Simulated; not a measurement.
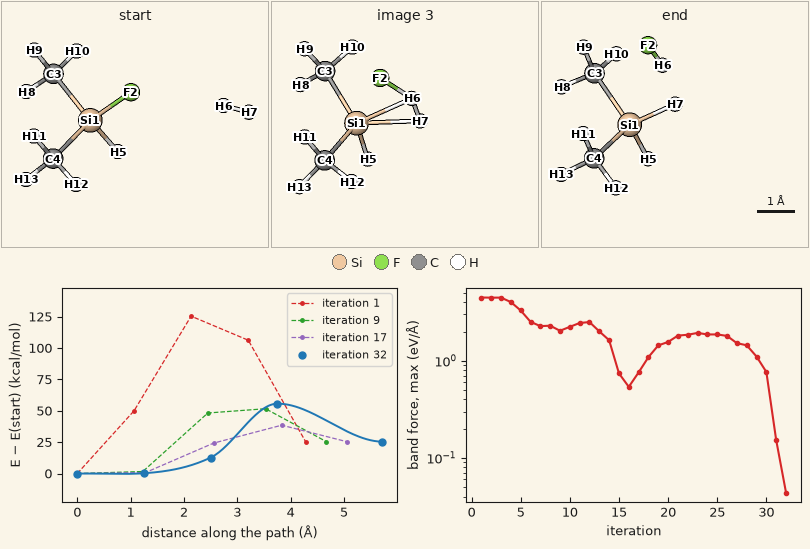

NEB run on C$_{2}$H$_{9}$FSi, made up of C$_{2}$H$_{7}$FSi and H$_{2}$. Images are numbered from 0 (start) to 4 (end). The plot follows the band through its iterations. A ball-and-stick model, seen from a free direction.

The calculation used an electronic-structure code, RKS wB97X-V/def2-SVP.

Input file:
```yaml
crystal:
  periodic: [false, false, false]
  atoms:
    - {symbol: Si, position_ang: [-0.124497, 0.071815, 0.117078]}
    - {symbol: F, position_ang: [1.432927, -0.146037, -0.230016]}
    - {symbol: C, position_ang: [-0.908783, -1.598279, 0.321411]}
    - {symbol: C, position_ang: [-0.887937, 1.062164, -1.254944]}
    - {symbol: H, position_ang: [-0.167293, 0.830041, 1.396172]}
    - {symbol: H, position_ang: [3.297286, 0.753491, 1.326667]}
    - {symbol: H, position_ang: [3.741261, 1.055049, 1.846130]}
    - {symbol: H, position_ang: [-1.961870, -1.494388, 0.597504]}
    - {symbol: H, position_ang: [-0.857351, -2.173554, -0.606405]}
    - {symbol: H, position_ang: [-0.410067, -2.171083, 1.106534]}
    - {symbol: H, position_ang: [-0.836234, 0.524073, -2.204793]}
    - {symbol: H, position_ang: [-0.377212, 2.020053, -1.376800]}
    - {symbol: H, position_ang: [-1.940230, 1.266657, -1.038437]}
basis:
  gaussian: {orbitals: def2-SVP}
hamiltonian: {xc: {name: wB97X-V}}
neb:
  images: 3
  climbing: true
  max_iterations: 40
  initial_path: idpp
  max_displacement: 0.05
  final_atoms:
    - {symbol: Si, position_ang: [-0.087679, 0.403515, 0.685317]}
    - {symbol: F, position_ang: [2.443664, -0.717187, -1.217399]}
    - {symbol: C, position_ang: [-0.604213, -1.388986, 0.698696]}
    - {symbol: C, position_ang: [-0.575795, 1.281787, -0.886416]}
    - {symbol: H, position_ang: [-0.614262, 1.118271, 1.880177]}
    - {symbol: H, position_ang: [2.197322, -0.269835, -0.439425]}
    - {symbol: H, position_ang: [1.412206, 0.469401, 0.823263]}
    - {symbol: H, position_ang: [-1.690459, -1.477705, 0.618138]}
    - {symbol: H, position_ang: [-0.154584, -1.921693, -0.142743]}
    - {symbol: H, position_ang: [-0.292010, -1.882924, 1.621329]}
    - {symbol: H, position_ang: [-0.126292, 0.790855, -1.752942]}
    - {symbol: H, position_ang: [-0.246617, 2.323057, -0.875268]}
    - {symbol: H, position_ang: [-1.661283, 1.271443, -1.012627]}
```

Launched with:
```bash
dft run in.yaml --threads 4 --pin off --events-out ev --progress --plain --max-ram 9574MiB
```

**Did the band converge, and can the barrier be trusted?**

The run is converged, with reservations. The band converged in 32 iterations. The largest component of the band force went from 4.5 to 0.044 eV/Å. The climbing image converged on the top of the path. The largest force component is 1.05 eV/Å at the start and 0.34 eV/Å at the end; unless such forces sit on atoms held in place, that end is no minimum, and the barrier measured from it can be far off. The first iteration put the highest image at 125.4 kcal/mol. Forward barrier 55.7 kcal/mol, backward barrier 30.3 kcal/mol, with image 3 at the top; the reaction energy is +25.4 kcal/mol.

Limits of the set-up: the start holds two separate molecules, 2.6 Å apart at their closest, whose relative position is a soft coordinate.

Timing: the run behind this (13 atoms in its input) took 12 min on 4 threads of AMD EPYC. The host was shared, and the program was a development build.
